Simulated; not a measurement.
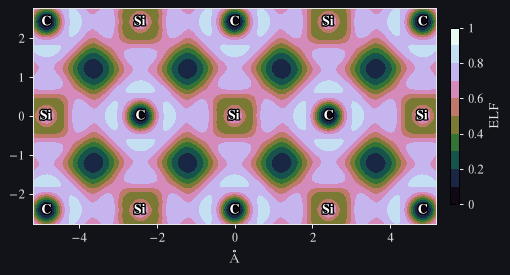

The picture shows: SiC. Electron localisation function on the (010) plane of the conventional cell.

Space group Fm-3m; a generated structure, not necessarily the stable one; computed pressure about −38 GPa in this cell.

All numbers below come from Kohn-Sham DFT of a periodic cell, PBE, built-in PAW.

Core electrons are frozen (PAW), and the valence fields are smoothed inside the atomic spheres.

Q: What does the map show?

A:
- The section cuts through Si and C sites.
- Si–C (2.42 Å): the ELF peaks at about 0.85 between the atoms.

Time and hardware: the PBE single point behind this (2 atoms in its input) took 0.54 s of wall time on 2 threads of Arm Neoverse V2, with a peak memory of 0.26 GiB. The host was shared, so the time is rough. The program was a development build.
